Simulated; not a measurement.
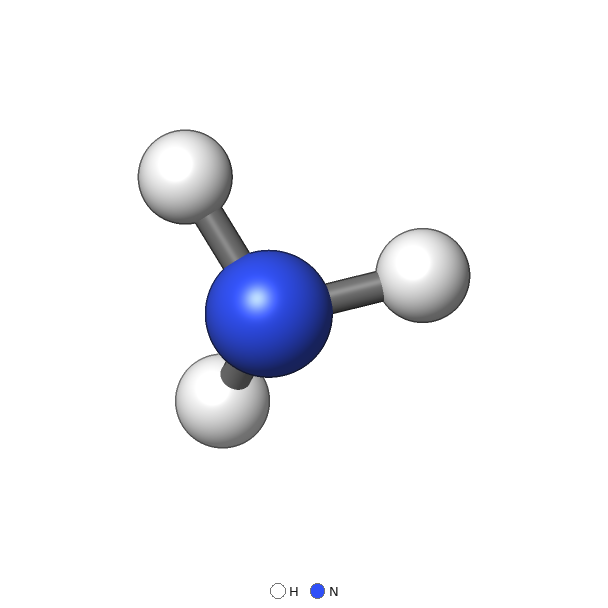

Computed geometry: PBE0-D4/def2-TZVP optimisation. Method: RKS PBE0-D4/def2-TZVP.

### Estimate the dipole moment.

1.69 D.

### Give the harmonic zero-point energy at this level.

90.5 kJ/mol.

Run time: the PBE0-D4/def2-TZVP vibrational analysis behind this (4 atoms in its input) took 0.95 s of wall time on 8 threads of Arm Neoverse V2. The host was shared, so the time is rough. The program was a development build.
